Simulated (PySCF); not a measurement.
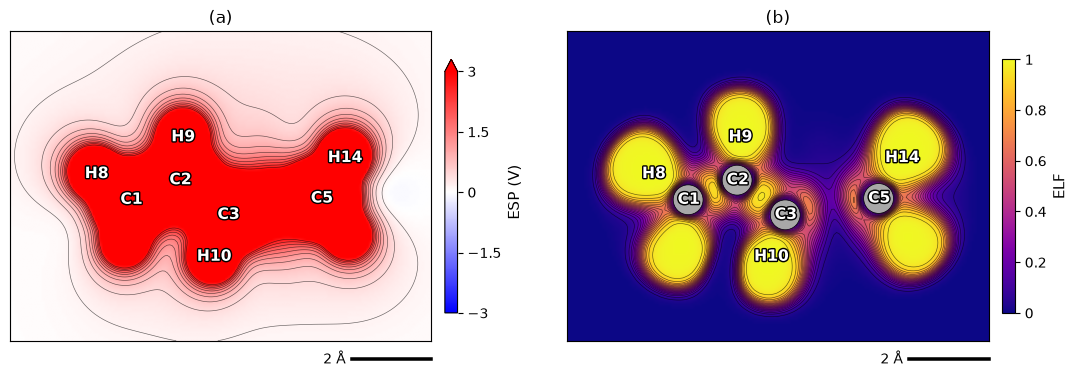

The picture shows: C$_{5}$H$_{9}$P. (a) molecular electrostatic potential; (b) electron localisation function on the plane of atoms C1, C2 and C3. Grey discs cover the atomic cores in the ELF map.

Geometry: GFN2-xTB, normal-mode sample at 300 K.

Method: PBE0/pcSseg-1, SCF density, gas phase, non-relativistic (PySCF).

```xyz
15

C     2.6105    0.1522    0.3679
C     1.3402   -0.2201    0.5214
C     0.2582    0.2112   -0.4211
C    -0.9899    0.6796    0.3375
C    -2.1079   -0.1409   -0.5214
P    -0.6990   -1.1422   -1.3870
H     2.8452    0.9874   -0.2863
H     3.3826   -0.1499    1.0783
H     1.1678   -1.0146    1.2693
H     0.7122    1.0285   -1.0744
H    -1.1364    1.7360    0.3834
H    -0.9548    0.1797    1.3621
H    -2.6793    0.5182   -1.2305
H    -2.7740   -0.8983    0.1009
H    -0.5260   -2.0742   -0.2463
```

Q: Describe what can be read from this map.

A: The plane passes through C and H nuclei.
C–C (1.33 Å): the ELF peaks at about 0.95 between the atoms: a short, multiple covalent bond.
C–H (1.09 Å): the ELF climbs to about 1 towards the hydrogen, as it does in any bond to H: a covalent bond by its length.
C–C (1.50 Å): the ELF peaks at about 0.95 between the atoms; a covalent bond.
The potential has no marked negative region in this plane.

Cost: the PBE0/pcSseg-1 NMR shielding run behind this (15 atoms in its input) needed 18 s of wall time on one thread of Intel Xeon 6975P-C, with a peak memory of 0.73 GiB. The host was shared with other jobs, which can slow a run.
